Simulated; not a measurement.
## CH2BrNSi: molecular dynamics (part 1 of 6)

- system: CH2BrNSi, SMILES N#C[SiH2]Br
- method: RKS revPBE-D4/def2-SVP

It belongs to a series of runs on one base structure; here: dynamics from the last frame of an earlier run. Figures and captions count atoms from 1; the log counts them from 0 in places.

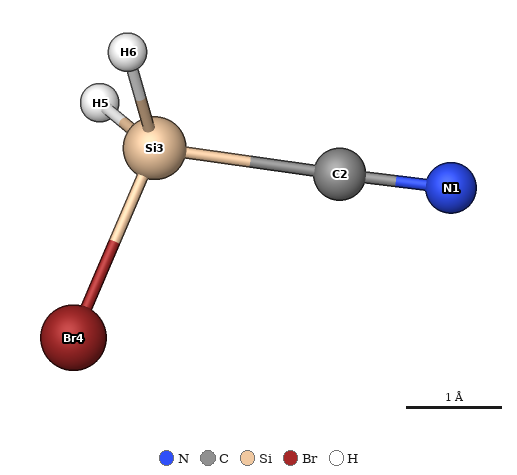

*The structure as given in the input (ball-and-stick view, seen on its broad side; atoms are numbered from 1 in the order of the input).*

Bond lengths as drawn: Br–Si 2.20 Å, C–N 1.18 Å, C–Si 1.97 Å and H–Si 1.50 to 1.56 Å.

Input file:
```yaml
crystal:
  periodic: [false, false, false]
  atoms:
    - { symbol: "N", position_ang: [0.592738, -2.563556, 0.422291] }
    - { symbol: C, position_ang: [0.321137, -1.419259, 0.31657] }
    - { symbol: Si, position_ang: [-0.172146, 0.49054, 0.242873] }
    - { symbol: Br, position_ang: [-2.069771, 0.573817, -0.868436] }
    - { symbol: H, position_ang: [0.825284, 1.261563, -0.566148] }
    - { symbol: H, position_ang: [-0.280735, 1.056567, 1.689587] }
basis:
  gaussian: { orbitals: def2-SVP }
hamiltonian:
  xc: revpbe
  dispersion: d4
md:
  timestep: 0.5
  n_steps: 400
  ensemble: nvt_langevin
  temperature: 300.0
  initial_velocities: maxwell_boltzmann
  seed: 146802
  friction: 0.02
```

Run as:
```bash
dft run input.yaml --threads 2 --pin off --max-ram 3072MiB --backend cpu --events-out ev --progress --plain --runs-dir out
```

What the program printed:
```
Engine: dft, aarch64-unknown-linux-gnu
Functional definition: revPBE
  parameter kappa = 1.245
  parameter beta = 0.06672455060314922
  exchange = pbe_x(kappa = kappa, mu = beta*pi^2/3)
  correlation = pbe_c(beta = beta)
987 factors; their error is unknown
mean field evaluation 1: about -80458.6601 eV, gradient 4.1e1 eV
mean field evaluation 2: about -80430.4761 eV, gradient 1.1e2 eV
mean field evaluation 4: about -80462.4615 eV, gradient 1.3e1 eV
mean field evaluation 8: about -80462.8223 eV, gradient 2.2e-1 eV
mean field evaluation 16: about -80462.7242 eV, gradient 4.7e-5 eV
mean field -80462.72424193 eV, -2956.9505762977 hartree, gradient 4.7e-5 eV, S^2 0.000000; 0 other end points of the search recorded, 0 dependent functions left out
the calculation of the forces begins
reference -80462.72427720 eV, -2956.9505775938 hartree; 32, 32 occupied and 56, 56 virtual orbitals, 987 factors
md step     0: t =     0.00 fs  T =   250.0 K  F+E_penalty+E_count = -80463.09787449 eV  E_kin = 0.193890 eV  (26 SCF iters)
these checks for a lower state are left out or cut short: starts, cluster_reference, orbital_swaps, neighbouring_geometries, increment
987 factors; their error is unknown
mean field -80462.72214322 eV, -2956.9504991713 hartree, gradient 2.2e-5 eV, S^2 0.000000; 0 other end points of the search recorded, 0 dependent functions left out
the calculation of the forces begins
reference -80462.72217849 eV, -2956.9505004676 hartree; 32, 32 occupied and 56, 56 virtual orbitals, 987 factors
md step     1: t =     0.50 fs  T =   245.8 K  F+E_penalty+E_count = -80463.09587937 eV  E_kin = 0.190595 eV  (29 SCF iters, 3 dispersion substeps)
[... from here on the SCF iterations and repeated set-up lines of each step are left out, up to the last step ...]
md step     2: t =     1.00 fs  T =   243.6 K  F+E_penalty+E_count = -80463.09367679 eV  E_kin = 0.188959 eV  (30 SCF iters, 3 dispersion substeps)
md step     3: t =     1.50 fs  T =   254.8 K  F+E_penalty+E_count = -80463.09004893 eV  E_kin = 0.197590 eV  (29 SCF iters, 3 dispersion substeps)
md step     4: t =     2.00 fs  T =   242.4 K  F+E_penalty+E_count = -80463.08379017 eV  E_kin = 0.187988 eV  (30 SCF iters, 3 dispersion substeps)
md step     5: t =     2.50 fs  T =   214.5 K  F+E_penalty+E_count = -80463.07382685 eV  E_kin = 0.166364 eV  (30 SCF iters, 3 dispersion substeps)
md step     6: t =     3.00 fs  T =   212.1 K  F+E_penalty+E_count = -80463.06113552 eV  E_kin = 0.164528 eV  (30 SCF iters, 3 dispersion substeps)
md step     7: t =     3.50 fs  T =   201.4 K  F+E_penalty+E_count = -80463.04630587 eV  E_kin = 0.156216 eV  (29 SCF iters, 3 dispersion substeps)
md step     8: t =     4.00 fs  T =   157.1 K  F+E_penalty+E_count = -80463.03039417 eV  E_kin = 0.121831 eV  (30 SCF iters, 3 dispersion substeps)
md step     9: t =     4.50 fs  T =   142.0 K  F+E_penalty+E_count = -80463.01655032 eV  E_kin = 0.110151 eV  (29 SCF iters, 3 dispersion substeps)
md step    10: t =     5.00 fs  T =   111.1 K  F+E_penalty+E_count = -80463.00585057 eV  E_kin = 0.086202 eV  (29 SCF iters, 3 dispersion substeps)
md step    11: t =     5.50 fs  T =   113.4 K  F+E_penalty+E_count = -80462.99916168 eV  E_kin = 0.087947 eV  (31 SCF iters, 3 dispersion substeps)
md step    12: t =     6.00 fs  T =   101.5 K  F+E_penalty+E_count = -80462.99620369 eV  E_kin = 0.078716 eV  (30 SCF iters, 3 dispersion substeps)
md step    13: t =     6.50 fs  T =   123.7 K  F+E_penalty+E_count = -80462.99774809 eV  E_kin = 0.095928 eV  (29 SCF iters, 3 dispersion substeps)
md step    14: t =     7.00 fs  T =   111.4 K  F+E_penalty+E_count = -80463.00586127 eV  E_kin = 0.086436 eV  (30 SCF iters, 3 dispersion substeps)
md step    15: t =     7.50 fs  T =   118.7 K  F+E_penalty+E_count = -80463.01947245 eV  E_kin = 0.092081 eV  (30 SCF iters, 3 dispersion substeps)
md step    16: t =     8.00 fs  T =   176.5 K  F+E_penalty+E_count = -80463.03699206 eV  E_kin = 0.136851 eV  (31 SCF iters, 3 dispersion substeps)
md step    17: t =     8.50 fs  T =   214.2 K  F+E_penalty+E_count = -80463.05508456 eV  E_kin = 0.166126 eV  (26 SCF iters, 3 dispersion substeps)
md step    18: t =     9.00 fs  T =   252.3 K  F+E_penalty+E_count = -80463.06958922 eV  E_kin = 0.195696 eV  (29 SCF iters, 3 dispersion substeps)
md step    19: t =     9.50 fs  T =   278.7 K  F+E_penalty+E_count = -80463.07977577 eV  E_kin = 0.216184 eV  (29 SCF iters, 3 dispersion substeps)
md step    20: t =    10.00 fs  T =   312.0 K  F+E_penalty+E_count = -80463.08650517 eV  E_kin = 0.241985 eV  (29 SCF iters, 3 dispersion substeps)
md step    21: t =    10.50 fs  T =   305.9 K  F+E_penalty+E_count = -80463.08990899 eV  E_kin = 0.237280 eV  (29 SCF iters, 3 dispersion substeps)
md step    22: t =    11.00 fs  T =   278.6 K  F+E_penalty+E_count = -80463.09115986 eV  E_kin = 0.216077 eV  (30 SCF iters, 3 dispersion substeps)
md step    23: t =    11.50 fs  T =   234.6 K  F+E_penalty+E_count = -80463.09273178 eV  E_kin = 0.181981 eV  (30 SCF iters, 3 dispersion substeps)
md step    24: t =    12.00 fs  T =   274.8 K  F+E_penalty+E_count = -80463.09608794 eV  E_kin = 0.213101 eV  (30 SCF iters, 3 dispersion substeps)
md step    25: t =    12.50 fs  T =   274.7 K  F+E_penalty+E_count = -80463.10157992 eV  E_kin = 0.213035 eV  (29 SCF iters, 3 dispersion substeps)
md step    26: t =    13.00 fs  T =   279.8 K  F+E_penalty+E_count = -80463.10939812 eV  E_kin = 0.216973 eV  (30 SCF iters, 3 dispersion substeps)
md step    27: t =    13.50 fs  T =   264.4 K  F+E_penalty+E_count = -80463.11968300 eV  E_kin = 0.205032 eV  (29 SCF iters, 3 dispersion substeps)
md step    28: t =    14.00 fs  T =   274.3 K  F+E_penalty+E_count = -80463.13217696 eV  E_kin = 0.212740 eV  (29 SCF iters, 3 dispersion substeps)
md step    29: t =    14.50 fs  T =   320.5 K  F+E_penalty+E_count = -80463.14645065 eV  E_kin = 0.248591 eV  (29 SCF iters, 3 dispersion substeps)
md step    30: t =    15.00 fs  T =   285.3 K  F+E_penalty+E_count = -80463.16066591 eV  E_kin = 0.221253 eV  (30 SCF iters, 3 dispersion substeps)
md step    31: t =    15.50 fs  T =   296.7 K  F+E_penalty+E_count = -80463.17357088 eV  E_kin = 0.230101 eV  (29 SCF iters, 3 dispersion substeps)
md step    32: t =    16.00 fs  T =   349.5 K  F+E_penalty+E_count = -80463.18525107 eV  E_kin = 0.271065 eV  (30 SCF iters, 3 dispersion substeps)
md step    33: t =    16.50 fs  T =   350.6 K  F+E_penalty+E_count = -80463.19525503 eV  E_kin = 0.271896 eV  (29 SCF iters, 3 dispersion substeps)
md step    34: t =    17.00 fs  T =   352.8 K  F+E_penalty+E_count = -80463.20311289 eV  E_kin = 0.273587 eV  (30 SCF iters, 3 dispersion substeps)
md step    35: t =    17.50 fs  T =   369.0 K  F+E_penalty+E_count = -80463.20827653 eV  E_kin = 0.286208 eV  (27 SCF iters, 3 dispersion substeps)
md step    36: t =    18.00 fs  T =   379.1 K  F+E_penalty+E_count = -80463.21054889 eV  E_kin = 0.294002 eV  (29 SCF iters, 3 dispersion substeps)
md step    37: t =    18.50 fs  T =   331.9 K  F+E_penalty+E_count = -80463.20959684 eV  E_kin = 0.257391 eV  (29 SCF iters, 3 dispersion substeps)
md step    38: t =    19.00 fs  T =   338.7 K  F+E_penalty+E_count = -80463.20655550 eV  E_kin = 0.262689 eV  (29 SCF iters, 3 dispersion substeps)
md step    39: t =    19.50 fs  T =   336.1 K  F+E_penalty+E_count = -80463.20284956 eV  E_kin = 0.260638 eV  (31 SCF iters, 3 dispersion substeps)
md step    40: t =    20.00 fs  T =   303.3 K  F+E_penalty+E_count = -80463.19932829 eV  E_kin = 0.235222 eV  (30 SCF iters, 3 dispersion substeps)
md step    41: t =    20.50 fs  T =   295.4 K  F+E_penalty+E_count = -80463.19633202 eV  E_kin = 0.229085 eV  (30 SCF iters, 3 dispersion substeps)
md step    42: t =    21.00 fs  T =   279.0 K  F+E_penalty+E_count = -80463.19374149 eV  E_kin = 0.216363 eV  (30 SCF iters, 3 dispersion substeps)
md step    43: t =    21.50 fs  T =   311.6 K  F+E_penalty+E_count = -80463.19135562 eV  E_kin = 0.241667 eV  (29 SCF iters, 3 dispersion substeps)
md step    44: t =    22.00 fs  T =   330.4 K  F+E_penalty+E_count = -80463.18911018 eV  E_kin = 0.256240 eV  (29 SCF iters, 3 dispersion substeps)
md step    45: t =    22.50 fs  T =   341.9 K  F+E_penalty+E_count = -80463.18715655 eV  E_kin = 0.265128 eV  (30 SCF iters, 3 dispersion substeps)
md step    46: t =    23.00 fs  T =   316.9 K  F+E_penalty+E_count = -80463.18447990 eV  E_kin = 0.245801 eV  (29 SCF iters, 3 dispersion substeps)
md step    47: t =    23.50 fs  T =   310.9 K  F+E_penalty+E_count = -80463.18035322 eV  E_kin = 0.241097 eV  (30 SCF iters, 3 dispersion substeps)
md step    48: t =    24.00 fs  T =   307.2 K  F+E_penalty+E_count = -80463.17469399 eV  E_kin = 0.238280 eV  (30 SCF iters, 3 dispersion substeps)
md step    49: t =    24.50 fs  T =   346.0 K  F+E_penalty+E_count = -80463.16721816 eV  E_kin = 0.268343 eV  (29 SCF iters, 3 dispersion substeps)
md step    50: t =    25.00 fs  T =   301.2 K  F+E_penalty+E_count = -80463.15725281 eV  E_kin = 0.233633 eV  (29 SCF iters, 3 dispersion substeps)
md step    51: t =    25.50 fs  T =   271.2 K  F+E_penalty+E_count = -80463.14518091 eV  E_kin = 0.210310 eV  (29 SCF iters, 3 dispersion substeps)
md step    52: t =    26.00 fs  T =   279.6 K  F+E_penalty+E_count = -80463.13156919 eV  E_kin = 0.216880 eV  (29 SCF iters, 3 dispersion substeps)
md step    53: t =    26.50 fs  T =   245.7 K  F+E_penalty+E_count = -80463.11722147 eV  E_kin = 0.190517 eV  (29 SCF iters, 3 dispersion substeps)
md step    54: t =    27.00 fs  T =   230.4 K  F+E_penalty+E_count = -80463.10234606 eV  E_kin = 0.178674 eV  (28 SCF iters, 3 dispersion substeps)
md step    55: t =    27.50 fs  T =   219.0 K  F+E_penalty+E_count = -80463.08723597 eV  E_kin = 0.169840 eV  (29 SCF iters, 3 dispersion substeps)
md step    56: t =    28.00 fs  T =   214.2 K  F+E_penalty+E_count = -80463.07242016 eV  E_kin = 0.166098 eV  (29 SCF iters, 3 dispersion substeps)
md step    57: t =    28.50 fs  T =   190.4 K  F+E_penalty+E_count = -80463.05751602 eV  E_kin = 0.147646 eV  (30 SCF iters, 3 dispersion substeps)
md step    58: t =    29.00 fs  T =   151.8 K  F+E_penalty+E_count = -80463.04374256 eV  E_kin = 0.117737 eV  (30 SCF iters, 3 dispersion substeps)
md step    59: t =    29.50 fs  T =   148.9 K  F+E_penalty+E_count = -80463.03225121 eV  E_kin = 0.115504 eV  (30 SCF iters, 3 dispersion substeps)
md step    60: t =    30.00 fs  T =   151.1 K  F+E_penalty+E_count = -80463.02322203 eV  E_kin = 0.117224 eV  (30 SCF iters, 3 dispersion substeps)
md step    61: t =    30.50 fs  T =   146.0 K  F+E_penalty+E_count = -80463.01768697 eV  E_kin = 0.113254 eV  (31 SCF iters, 3 dispersion substeps)
md step    62: t =    31.00 fs  T =   155.0 K  F+E_penalty+E_count = -80463.01546408 eV  E_kin = 0.120238 eV  (31 SCF iters, 3 dispersion substeps)
md step    63: t =    31.50 fs  T =   184.5 K  F+E_penalty+E_count = -80463.01525803 eV  E_kin = 0.143067 eV  (31 SCF iters, 3 dispersion substeps)
md step    64: t =    32.00 fs  T =   181.9 K  F+E_penalty+E_count = -80463.01626036 eV  E_kin = 0.141049 eV  (29 SCF iters, 3 dispersion substeps)
md step    65: t =    32.50 fs  T =   212.6 K  F+E_penalty+E_count = -80463.01797043 eV  E_kin = 0.164899 eV  (29 SCF iters, 3 dispersion substeps)
md step    66: t =    33.00 fs  T =   180.9 K  F+E_penalty+E_count = -80463.01964432 eV  E_kin = 0.140312 eV  (29 SCF iters, 3 dispersion substeps)
md step    67: t =    33.50 fs  T =   192.4 K  F+E_penalty+E_count = -80463.02198674 eV  E_kin = 0.149253 eV  (30 SCF iters, 3 dispersion substeps)
md step    68: t =    34.00 fs  T =   201.4 K  F+E_penalty+E_count = -80463.02604917 eV  E_kin = 0.156201 eV  (29 SCF iters, 3 dispersion substeps)
md step    69: t =    34.50 fs  T =   196.7 K  F+E_penalty+E_count = -80463.03193877 eV  E_kin = 0.152582 eV  (29 SCF iters, 3 dispersion substeps)
md step    70: t =    35.00 fs  T =   232.6 K  F+E_penalty+E_count = -80463.03863091 eV  E_kin = 0.180359 eV  (29 SCF iters, 3 dispersion substeps)
md step    71: t =    35.50 fs  T =   233.2 K  F+E_penalty+E_count = -80463.04500411 eV  E_kin = 0.180872 eV  (29 SCF iters, 3 dispersion substeps)
md step    72: t =    36.00 fs  T =   228.8 K  F+E_penalty+E_count = -80463.05149944 eV  E_kin = 0.177440 eV  (29 SCF iters, 3 dispersion substeps)
md step    73: t =    36.50 fs  T =   265.8 K  F+E_penalty+E_count = -80463.05876018 eV  E_kin = 0.206154 eV  (28 SCF iters, 3 dispersion substeps)
md step    74: t =    37.00 fs  T =   275.9 K  F+E_penalty+E_count = -80463.06803235 eV  E_kin = 0.214004 eV  (29 SCF iters, 3 dispersion substeps)
md step    75: t =    37.50 fs  T =   283.8 K  F+E_penalty+E_count = -80463.07901354 eV  E_kin = 0.220083 eV  (29 SCF iters, 3 dispersion substeps)
md step    76: t =    38.00 fs  T =   309.7 K  F+E_penalty+E_count = -80463.09012611 eV  E_kin = 0.240187 eV  (29 SCF iters, 3 dispersion substeps)
md step    77: t =    38.50 fs  T =   345.5 K  F+E_penalty+E_count = -80463.10282949 eV  E_kin = 0.267918 eV  (29 SCF iters, 3 dispersion substeps)
md step    78: t =    39.00 fs  T =   328.2 K  F+E_penalty+E_count = -80463.11707610 eV  E_kin = 0.254562 eV  (29 SCF iters, 3 dispersion substeps)
md step    79: t =    39.50 fs  T =   323.7 K  F+E_penalty+E_count = -80463.13090529 eV  E_kin = 0.251071 eV  (29 SCF iters, 3 dispersion substeps)
md step    80: t =    40.00 fs  T =   311.7 K  F+E_penalty+E_count = -80463.14415823 eV  E_kin = 0.241724 eV  (29 SCF iters, 3 dispersion substeps)
md step    81: t =    40.50 fs  T =   324.6 K  F+E_penalty+E_count = -80463.15641570 eV  E_kin = 0.251725 eV  (29 SCF iters, 3 dispersion substeps)
md step    82: t =    41.00 fs  T =   347.3 K  F+E_penalty+E_count = -80463.16751244 eV  E_kin = 0.269329 eV  (29 SCF iters, 3 dispersion substeps)
md step    83: t =    41.50 fs  T =   353.6 K  F+E_penalty+E_count = -80463.17764433 eV  E_kin = 0.274223 eV  (30 SCF iters, 3 dispersion substeps)
md step    84: t =    42.00 fs  T =   390.1 K  F+E_penalty+E_count = -80463.18678330 eV  E_kin = 0.302558 eV  (29 SCF iters, 3 dispersion substeps)
md step    85: t =    42.50 fs  T =   380.9 K  F+E_penalty+E_count = -80463.19402454 eV  E_kin = 0.295448 eV  (29 SCF iters, 3 dispersion substeps)
md step    86: t =    43.00 fs  T =   377.6 K  F+E_penalty+E_count = -80463.19761277 eV  E_kin = 0.292872 eV  (30 SCF iters, 3 dispersion substeps)
md step    87: t =    43.50 fs  T =   372.0 K  F+E_penalty+E_count = -80463.19819271 eV  E_kin = 0.288505 eV  (31 SCF iters, 3 dispersion substeps)
md step    88: t =    44.00 fs  T =   368.2 K  F+E_penalty+E_count = -80463.19551063 eV  E_kin = 0.285573 eV  (31 SCF iters, 3 dispersion substeps)
md step    89: t =    44.50 fs  T =   392.6 K  F+E_penalty+E_count = -80463.19055427 eV  E_kin = 0.304513 eV  (30 SCF iters, 3 dispersion substeps)
md step    90: t =    45.00 fs  T =   405.2 K  F+E_penalty+E_count = -80463.18516484 eV  E_kin = 0.314234 eV  (30 SCF iters, 3 dispersion substeps)
md step    91: t =    45.50 fs  T =   368.2 K  F+E_penalty+E_count = -80463.17912837 eV  E_kin = 0.285598 eV  (30 SCF iters, 3 dispersion substeps)
md step    92: t =    46.00 fs  T =   387.0 K  F+E_penalty+E_count = -80463.17302680 eV  E_kin = 0.300139 eV  (28 SCF iters, 3 dispersion substeps)
md step    93: t =    46.50 fs  T =   386.3 K  F+E_penalty+E_count = -80463.16772154 eV  E_kin = 0.299611 eV  (29 SCF iters, 3 dispersion substeps)
md step    94: t =    47.00 fs  T =   377.4 K  F+E_penalty+E_count = -80463.16372297 eV  E_kin = 0.292673 eV  (30 SCF iters, 3 dispersion substeps)
md step    95: t =    47.50 fs  T =   357.3 K  F+E_penalty+E_count = -80463.16249060 eV  E_kin = 0.277145 eV  (29 SCF iters, 3 dispersion substeps)
md step    96: t =    48.00 fs  T =   386.0 K  F+E_penalty+E_count = -80463.16298163 eV  E_kin = 0.299369 eV  (30 SCF iters, 3 dispersion substeps)
md step    97: t =    48.50 fs  T =   345.7 K  F+E_penalty+E_count = -80463.16425505 eV  E_kin = 0.268126 eV  (29 SCF iters, 3 dispersion substeps)
md step    98: t =    49.00 fs  T =   317.4 K  F+E_penalty+E_count = -80463.16590668 eV  E_kin = 0.246143 eV  (29 SCF iters, 3 dispersion substeps)
md step    99: t =    49.50 fs  T =   321.1 K  F+E_penalty+E_count = -80463.16638564 eV  E_kin = 0.249012 eV  (30 SCF iters, 3 dispersion substeps)
md step   100: t =    50.00 fs  T =   323.1 K  F+E_penalty+E_count = -80463.16605619 eV  E_kin = 0.250618 eV  (29 SCF iters, 3 dispersion substeps)
md step   101: t =    50.50 fs  T =   297.1 K  F+E_penalty+E_count = -80463.16371803 eV  E_kin = 0.230433 eV  (29 SCF iters, 3 dispersion substeps)
md step   102: t =    51.00 fs  T =   308.2 K  F+E_penalty+E_count = -80463.15828956 eV  E_kin = 0.238991 eV  (29 SCF iters, 3 dispersion substeps)
md step   103: t =    51.50 fs  T =   291.2 K  F+E_penalty+E_count = -80463.14953881 eV  E_kin = 0.225808 eV  (30 SCF iters, 3 dispersion substeps)
md step   104: t =    52.00 fs  T =   245.6 K  F+E_penalty+E_count = -80463.13743665 eV  E_kin = 0.190482 eV  (30 SCF iters, 3 dispersion substeps)
md step   105: t =    52.50 fs  T =   239.5 K  F+E_penalty+E_count = -80463.12259999 eV  E_kin = 0.185721 eV  (29 SCF iters, 3 dispersion substeps)
md step   106: t =    53.00 fs  T =   213.0 K  F+E_penalty+E_count = -80463.10654818 eV  E_kin = 0.165203 eV  (30 SCF iters, 3 dispersion substeps)
md step   107: t =    53.50 fs  T =   180.1 K  F+E_penalty+E_count = -80463.09204326 eV  E_kin = 0.139658 eV  (29 SCF iters, 3 dispersion substeps)
md step   108: t =    54.00 fs  T =   165.2 K  F+E_penalty+E_count = -80463.08111655 eV  E_kin = 0.128117 eV  (31 SCF iters, 3 dispersion substeps)
md step   109: t =    54.50 fs  T =   184.4 K  F+E_penalty+E_count = -80463.07499952 eV  E_kin = 0.143029 eV  (30 SCF iters, 3 dispersion substeps)
md step   110: t =    55.00 fs  T =   181.0 K  F+E_penalty+E_count = -80463.07307897 eV  E_kin = 0.140389 eV  (31 SCF iters, 3 dispersion substeps)
md step   111: t =    55.50 fs  T =   168.2 K  F+E_penalty+E_count = -80463.07403697 eV  E_kin = 0.130458 eV  (26 SCF iters, 3 dispersion substeps)
md step   112: t =    56.00 fs  T =   195.3 K  F+E_penalty+E_count = -80463.07736840 eV  E_kin = 0.151493 eV  (31 SCF iters, 3 dispersion substeps)
md step   113: t =    56.50 fs  T =   201.3 K  F+E_penalty+E_count = -80463.08221744 eV  E_kin = 0.156158 eV  (31 SCF iters, 3 dispersion substeps)
md step   114: t =    57.00 fs  T =   195.8 K  F+E_penalty+E_count = -80463.08582437 eV  E_kin = 0.151889 eV  (30 SCF iters, 3 dispersion substeps)
md step   115: t =    57.50 fs  T =   213.2 K  F+E_penalty+E_count = -80463.08720252 eV  E_kin = 0.165320 eV  (29 SCF iters, 3 dispersion substeps)
md step   116: t =    58.00 fs  T =   204.1 K  F+E_penalty+E_count = -80463.08574037 eV  E_kin = 0.158320 eV  (30 SCF iters, 3 dispersion substeps)
md step   117: t =    58.50 fs  T =   181.9 K  F+E_penalty+E_count = -80463.08064041 eV  E_kin = 0.141051 eV  (29 SCF iters, 3 dispersion substeps)
md step   118: t =    59.00 fs  T =   179.7 K  F+E_penalty+E_count = -80463.07318550 eV  E_kin = 0.139390 eV  (30 SCF iters, 3 dispersion substeps)
md step   119: t =    59.50 fs  T =   159.0 K  F+E_penalty+E_count = -80463.06528280 eV  E_kin = 0.123309 eV  (30 SCF iters, 3 dispersion substeps)
md step   120: t =    60.00 fs  T =   116.9 K  F+E_penalty+E_count = -80463.05826847 eV  E_kin = 0.090652 eV  (29 SCF iters, 3 dispersion substeps)
md step   121: t =    60.50 fs  T =   108.0 K  F+E_penalty+E_count = -80463.05378299 eV  E_kin = 0.083763 eV  (31 SCF iters, 3 dispersion substeps)
md step   122: t =    61.00 fs  T =   115.5 K  F+E_penalty+E_count = -80463.05220955 eV  E_kin = 0.089542 eV  (31 SCF iters, 3 dispersion substeps)
md step   123: t =    61.50 fs  T =   110.9 K  F+E_penalty+E_count = -80463.05312565 eV  E_kin = 0.086045 eV  (31 SCF iters, 3 dispersion substeps)
md step   124: t =    62.00 fs  T =   146.1 K  F+E_penalty+E_count = -80463.05572175 eV  E_kin = 0.113347 eV  (29 SCF iters, 3 dispersion substeps)
md step   125: t =    62.50 fs  T =   152.4 K  F+E_penalty+E_count = -80463.05873811 eV  E_kin = 0.118192 eV  (31 SCF iters, 3 dispersion substeps)
md step   126: t =    63.00 fs  T =   174.1 K  F+E_penalty+E_count = -80463.06193535 eV  E_kin = 0.135022 eV  (31 SCF iters, 3 dispersion substeps)
md step   127: t =    63.50 fs  T =   177.9 K  F+E_penalty+E_count = -80463.06591399 eV  E_kin = 0.137964 eV  (31 SCF iters, 3 dispersion substeps)
md step   128: t =    64.00 fs  T =   177.9 K  F+E_penalty+E_count = -80463.07052477 eV  E_kin = 0.137994 eV  (31 SCF iters, 3 dispersion substeps)
```

Run time: the revPBE-D4/def2-SVP dynamics run behind this (6 atoms in its input) took 13 min (wall time) on 2 threads of Arm Neoverse N1, with a peak memory of 0.14 GiB. The host was shared, and the program was a development build.
